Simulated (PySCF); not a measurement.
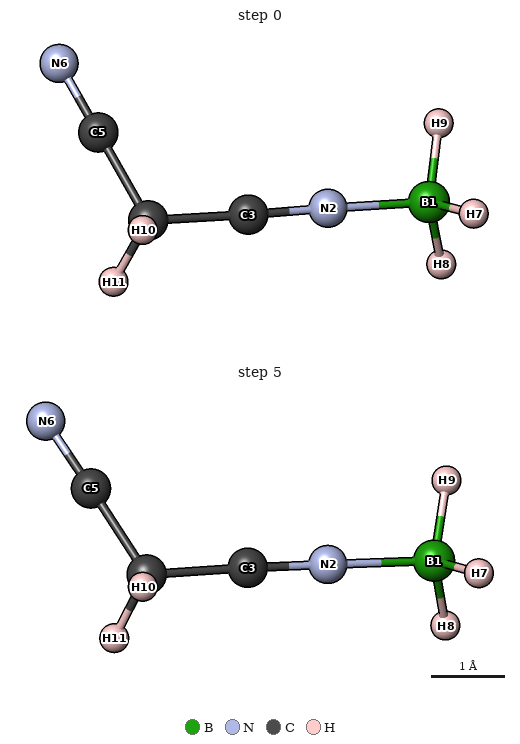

The structure of C₃H₅BN₂ before (top) and after (bottom) a relaxation, at one scale.

Style: ball-and-stick. Shown at a tilt.

The start comes from GFN2-xTB.

Computed with PySCF, PBE0-D3(BJ)/def2-SVP geometry optimisation, gas phase. 

What changed between the two?

An N atom moves most after the best rigid fit: 0.19 Å. By element the largest moves are N 0.19 Å, H 0.11 Å, C 0.10 Å, B 0.07 Å. Near-neighbour distances that change, for instance: B–N 1.455 → 1.525 Å, B–H 1.191 → 1.223 Å, C–N 1.140 → 1.155 Å, C–C 1.443 → 1.457 Å. Bond angles that change, for instance: C–C–C 110.0° → 113.1°, H–C–H 109.0° → 107.0°. Over 5 geometry steps the energy falls by 2.84 kcal/mol. Largest force component: 1.7 eV/Å at the start, 0.01 eV/Å at the end.

Run time: the PBE0-D3(BJ)/def2-SVP geometry optimisation behind this (11 atoms in its input) took 16 s of wall time on one thread (processor not recorded).
